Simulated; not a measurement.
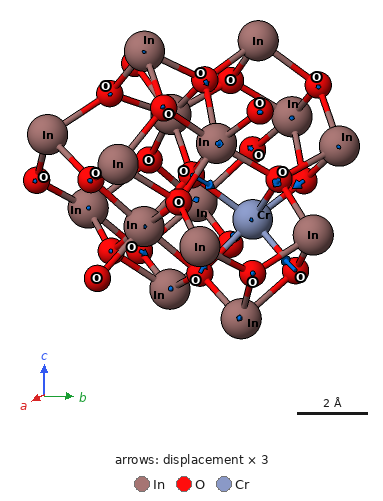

A relaxation of a defect cell of composition In31O48Cr (cell charge −1). The starting structure is drawn; blue arrows show the displacements, 3 times their true length.

The picture is a ball-and-stick view of the atoms within 5.0 Å of the atom that moves most (axes of the cell of the calculation (origin shifted)), seen slightly off an axis.

The atoms of the start lie slightly off their symmetric places, so part of the fall in energy undoes that.

Method: DFT, PBEsol, PAW, plane waves. Settings: plane-wave cutoff 420 eV; k-point mesh 1 × 1 × 1; mesh shifted by (0.25, 0.25, 0.25); no spin polarisation; atoms relaxed in a fixed cell; force threshold 0.03 eV/Å; at most 80 steps.

What did the optimiser do to the structure, and how much energy did it gain?

The atom that moves furthest is an O atom (0.32 Å along [−3 2 −2]). By element the largest moves are O 0.32 Å, In 0.09 Å, Cr 0.04 Å. The cell doesn't change. Among the contacts that change: Cr–O 2.239 → 1.924 Å, Cr–O 2.136 → 1.882 Å, Cr–O 2.151 → 1.904 Å, Cr–O 2.238 → 2.071 Å. Among the angles between lasting bonds that change: O–In–O 80.4° → 70.2°, In–O–Cr 123.1° → 133.2°, In–O–In 124.9° → 115.6°. Over 6 geometry steps the energy falls by 1.695 eV per cell of the calculation. The largest force component goes from 1.2 to 0.022 eV/Å.

Limits of the set-up: an element that often carries a moment was run without spin polarisation; the cell is charged, on a uniform background, and energies carry no finite-size correction.

The PBEsol relaxation behind this (80 atoms in its input) took 6.8 s of wall time on one NVIDIA GB200 GPU, with 8 threads of Arm Neoverse V2. Launch command: `dft run in.yaml --threads 8 --pin off --max-ram 118750MiB --runs-dir r --events-out ev --progress --plain --backend cuda --devices 0, --max-vram 170GiB`. The host was shared, and the program was a development build.
